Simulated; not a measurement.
Consider InAs wire along [110], 8 atoms a period, H-terminated.

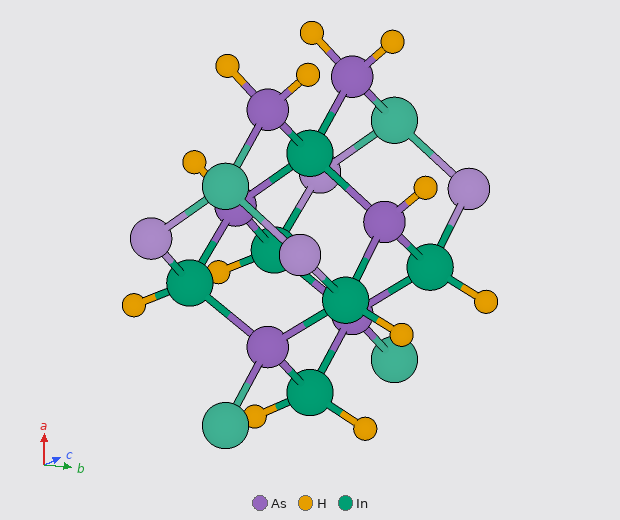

The structure (arsenic purple, hydrogen orange, indium teal). Some periodic images of atoms are drawn too.

The cell holds 16 atoms: 4 As, 8 H and 4 In. Its edges and angles: a = 16.460 Å, b = 14.084 Å, c = 4.486 Å, α = 90.0°, β = 90.0°, γ = 90.0°. Vacuum lies along a and b. The structure's axis is c.

```xyz
16
Lattice="16.4600 0.0000 0.0000 0.0000 14.0840 0.0000 0.0000 0.0000 4.4862" Properties=species:S:1:pos:R:3
As    5.9830    7.0420    0.0000
H     6.6716   10.8229    0.0000
In    7.3961    9.2426    0.0000
In    7.3961    4.8414    0.0000
As   12.0325    7.0420    0.0000
H    13.0376    8.1811    0.0000
H    13.0376    5.9029    0.0000
H     3.6338    8.6029    2.2431
H     3.6338    5.4811    2.2431
In    4.4016    7.0420    2.2431
As    8.9599    9.1449    2.2431
As    8.9599    4.9391    2.2431
H     9.9481   10.3098    2.2431
H     9.9481    3.7742    2.2431
In   10.5004    7.0420    2.2431
H     6.6716    3.2611    0.0000
```

Level of theory: DFT PBE, plane waves, PAW; bands of a perfect wire; PAW set soft_1. Run with cutoff 420 eV, 1×1×18 k-mesh, Fermi-Dirac occupations, smearing width 0.05 eV, PAW set soft 1.

Q: Predict the electronic bands.

The 120 valence electrons fill 60 bands exactly, which allows a gap. On this path the gap is direct, 1.28 eV, with the valence top at Γ and the conduction bottom at Γ.

Electronic bands along the path, in eV, zero at the Fermi level; v1 is the highest filled band, c1 the lowest empty one:

```
point     v4     v3     v2     v1    c1    c2    c3    c4
    Γ  -1.57  -1.46  -1.32  -0.65  0.63  1.39  1.52  2.00
    Z  -2.05  -1.88  -1.67  -1.65  1.76  2.00  2.46  2.50
```

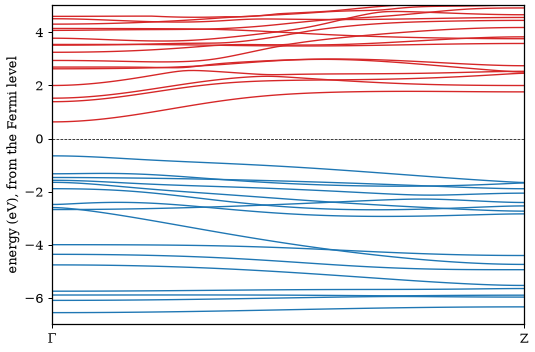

Electronic bands along the path; lines of filled and empty bands in two colours.

The run (SCF, bands and DOS, PBE, InAsH2, 16 atoms, k-mesh 1×1×18, cutoff 420 eV) took 2.4 min on 4 threads of Arm Neoverse V1, shared host.

[Logs are printed without paths, hosts, clocks, repeated set-up lines and the standing remarks that a program may print on its own settings, such as how far it seeks lower states.]

[Hosts, paths, dates, database ids (printed as entryN), source tags and the programs' standing remarks are cut or masked in the printed files.]
